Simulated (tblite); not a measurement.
```xyz
20
charge 0, multiplicity 1
C     2.7500   -0.9616    0.7667
B     2.2172    0.4545    0.2875
O     1.2380    0.5788   -0.5886
Si    0.0529   -0.0457   -1.4926
C    -1.5355    0.0261   -0.4531
Si   -1.4314   -1.0888    1.0858
Si   -2.0120    1.8134   -0.0041
H     3.7931   -1.0980    0.4857
H     2.1779   -1.7855    0.3473
H     2.7142   -1.0429    1.8512
H     2.7013    1.4489    0.7033
H     0.0432    0.8306   -2.6663
H     0.3401   -1.4274   -1.9067
H    -2.3367   -0.3686   -1.0839
H    -1.1176   -2.4691    0.6938
H    -0.4037   -0.6079    2.0125
H    -2.7262   -1.0966    1.7778
H    -1.0041    2.4268    0.8614
H    -3.3003    1.8126    0.7015
H    -2.1654    2.6110   -1.2265
```

What structure does this define?

It has 20 atoms: 2 carbon, 13 hydrogen, 1 boron, 1 oxygen and 3 silicon (C2H13BOSi3). Its SMILES string is `CBO[SiH2]C([SiH3])[SiH3]`. It has no ring. Among its groups: Si–H bond, Si–O bond, B–H bond. The point group is C1. Coordination: 2 C tetrahedral; 1 B trigonal planar; 1 O bent; 3 Si tetrahedral.

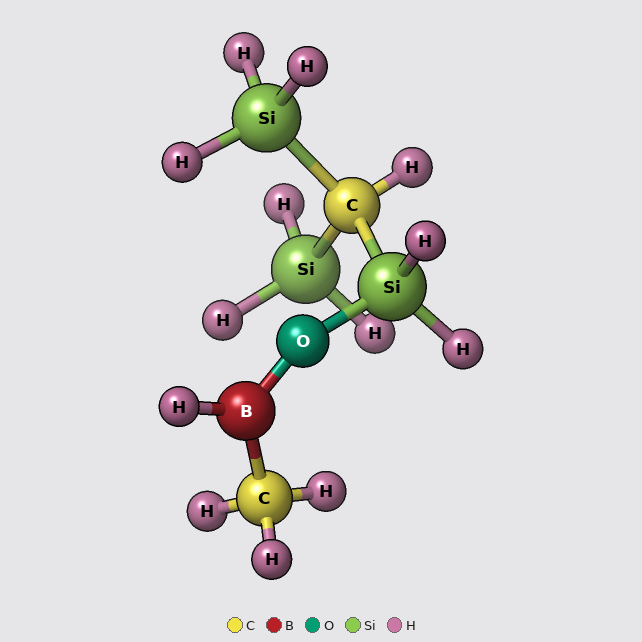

The picture comes from a calculation with tblite.

Timing: the GFN2-xTB harmonic vibrations run behind this (20 atoms in its input) took 1.6 s of wall time on one thread of Arm Neoverse N1, with a peak memory of 0.18 GiB. The host was shared with other jobs.
